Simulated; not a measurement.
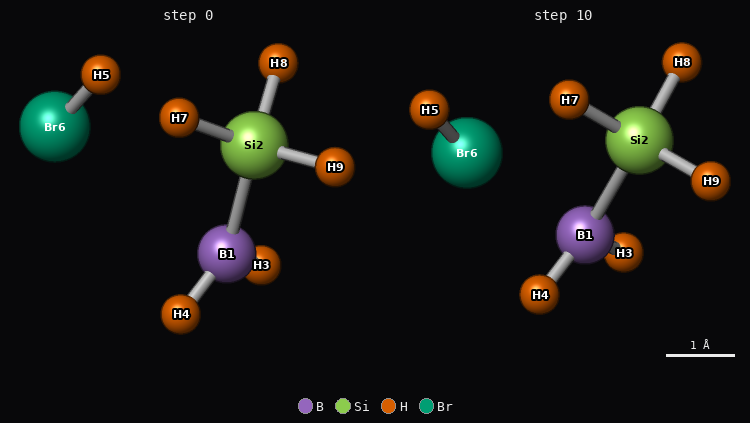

The structure of BSiH6Br before (left) and after (right) a relaxation, at one scale.

The picture is a ball-and-stick view, seen at a tilt.

The run was meant to prepare an end point of a later path (reaction) calculation, from a guessed geometry; whether the relaxed structure still is that end point isn't judged here.

All numbers below come from RKS r2SCANh/def2-SVP.

The input:
```yaml
crystal:
  periodic: [false, false, false]
  atoms:
    - { symbol: B, position_ang: [-0.668177, -0.559787, -1.001016] }
    - { symbol: Si, position_ang: [1.024361, -0.083533, -0.109624] }
    - { symbol: H, position_ang: [-1.142835, 0.14885, -1.852155] }
    - { symbol: H, position_ang: [-1.200147, -1.621396, -0.794085] }
    - { symbol: H, position_ang: [-0.563889, 0.987079, 1.826131] }
    - { symbol: Br, position_ang: [-2.018995, 1.04504, 1.59] }
    - { symbol: H, position_ang: [1.15193, -0.631247, 1.279761] }
    - { symbol: H, position_ang: [1.274164, 1.389504, -0.022441] }
    - { symbol: H, position_ang: [2.143588, -0.674709, -0.916571] }
basis:
  gaussian: { orbitals: def2-SVP }
hamiltonian:
  xc: r2scanh
relax:
  f_tol: 0.03
  max_steps: 50
```

Launched with:
```bash
dft run input.yaml --threads 2 --pin off --max-ram 3072MiB --backend cpu --events-out ev --progress --plain --runs-dir out
```

> What changed between the two?

After 10 geometry steps the energy has fallen by 24.3 kJ/mol. Largest force component: 1.2 eV/Å at the start, 0.027 eV/Å at the end. The atom that moves furthest after the best rigid fit is H5 (0.86 Å). Largest moves by element: H 0.86 Å, Br 0.67 Å, B 0.38 Å, Si 0.17 Å. Some distances before and after: B1–Br6 3.334 → 2.360 Å, Si2–Br6 3.664 → 3.404 Å, H5–Br6 1.475 → 1.427 Å, B1–Si2 1.971 → 2.015 Å. Bond angles that change, for instance: B1–Si2–H9 107.6° → 110.9°, Si2–B1–H3 121.0° → 118.5°, B1–Si2–H7 113.8° → 111.5°.

Limits of the set-up: the start holds two separate molecules, 2.4 Å apart at their closest, whose relative position is a soft coordinate and is computed without a dispersion correction.

Time and hardware: the r2SCANh/def2-SVP relaxation behind this (9 atoms in its input) needed 34 s of wall time on 2 threads of Intel Xeon Platinum 8375C (Ice Lake), with a peak memory of 0.24 GiB. The host was shared, so the time is rough. The program was a development build.
